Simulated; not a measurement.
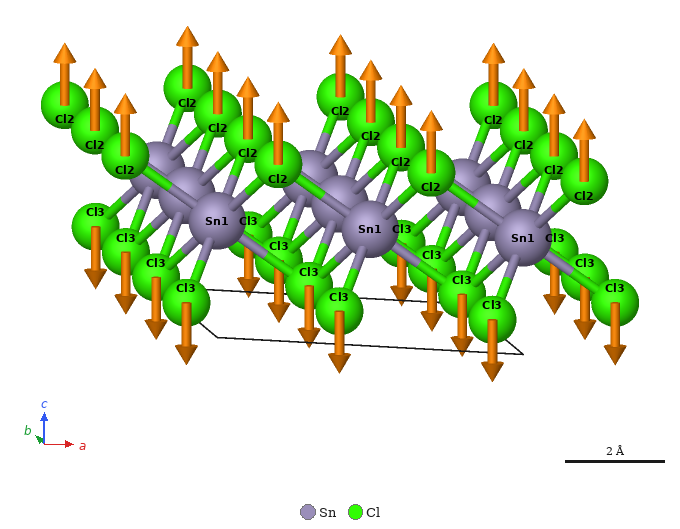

This is a relaxation of a slab of composition SnCl2 (coarse preliminary run). The starting structure is drawn; orange arrows show the displacements (the part carried along by the change of the cell is left out), magnified 10 times.

A ball-and-stick model of the 2 × 2 repeat of the cell, outlined in the plane, without the vacuum, seen slightly off an axis.

These are results of DFT PBE+D3(BJ), scalar-relativistic, plane waves, PAW, not measurements. (plane-wave cutoff 420 eV; k-point mesh 9 × 9 × 1; occupations gaussian; smearing width 0.1 eV; no spin polarisation; cell and atoms relaxed; force threshold 0.05 eV/Å; at most 80 steps)

Q: Atoms of which element are displaced furthest, and by how much?

A: Chlorine: up to 0.13 Å, against 0.00 Å for tin.

Q: What happened in the run?

A: The energy falls by 6.166 eV per cell of the calculation in 11 accepted moves (13 points after the start). The largest force component goes from 7.7 to 0.0027 eV/Å. The SCF was repeated twice at an unchanged geometry on a basis and grid sized afresh for the cell, which shifted the energy by 71.2 meV per cell of the calculation at most. The largest moves relative to the cell and the layer's centre, 0.13 Å, are those of Cl2 and Cl3. Cl3 goes along the normal (−c). Sn stays in place. In the plane the drawn cell goes a 6.555 → 8.459 Å (+29.0 %), b 6.555 → 8.459 Å (+29.0 %). Some distances before and after: Sn1–Cl2 2.348 → 2.875 Å. Among the angles between lasting bonds that change: Cl2–Sn1–Cl2 88.5° → 94.7°, Cl2–Sn1–Cl3 91.5° → 85.3°, Sn1–Cl3–Sn1 88.5° → 94.7°. The run took roughly 90 core-seconds on a shared host.
